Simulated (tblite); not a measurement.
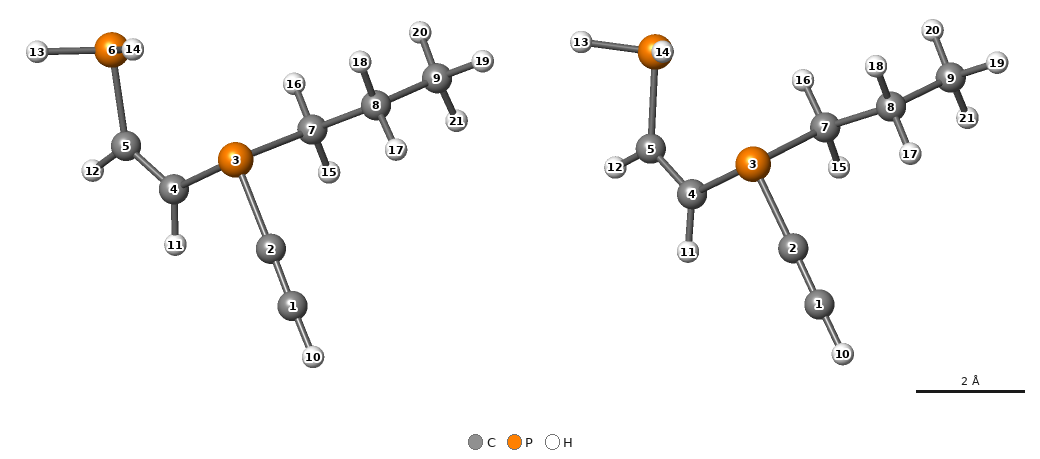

Two geometries of C$_{7}$H$_{12}$P$_{2}$, drawn at one scale. One is the start of a relaxation, the other its converged end. Style: ball-and-stick. Shown at a tilt.

All numbers below come from tblite, GFN2-xTB geometry optimisation, gas phase. 

**Which one is relaxed?**

The right one is the relaxed one. Over 110 geometry steps the energy falls by 22.0 kJ/mol. H13 moves most after the best rigid fit: 0.57 Å. Largest moves by element: H 0.57 Å, P 0.45 Å, C 0.16 Å. Some distances before and after: P3–P6 3.484 → 3.314 Å, C2–P3 1.848 → 1.767 Å, P3–C4 1.853 → 1.821 Å, C5–P6 1.840 → 1.812 Å. Bond angles that change, for instance: C4–C5–H12 116.4° → 120.9°, C1–C2–P3 178.7° → 174.4°, C5–C4–H11 117.4° → 121.1°.

The GFN2-xTB geometry optimisation behind this (21 atoms in its input) took 1.3 s of wall time on one thread of AMD EPYC 7R43, with a peak memory of 0.18 GiB. The host was shared, so the time is rough.
